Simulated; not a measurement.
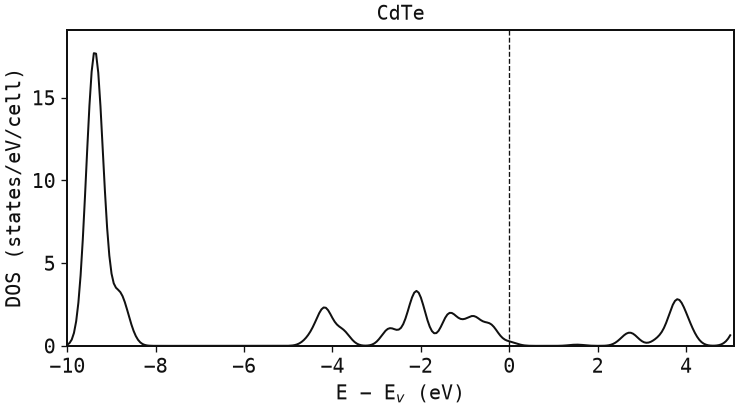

Density of states. Energies are counted from the top of the valence band. The curve is built from the levels of the k mesh with Gaussians 0.4 eV wide, which also blur the band edges.

The material is CdTe, space group F-43m (No. 216), 2 atoms in the cell, zincblende type.

Level of theory: DFT, HSE06, plane waves, PAW, no spin polarisation, 4×4×4 k mesh, 420 eV cutoff.

> Is there a gap at the Fermi level, and how wide?

There is a gap; over the k points computed it is 1.53 eV (direct among those points).

> Where is the tallest peak of the filled states in the window?

Within the window shown, the tallest peak of the filled states lies 9.4 eV under the valence-band top, at about 18 states per eV and cell.

Spin-orbit coupling is left out, which matters for Te.

The HSE06 single point behind this (2 atoms in its input) took 8.6 s of wall time on 4 threads of Arm Neoverse V2. The host was shared, and the program was a development build.
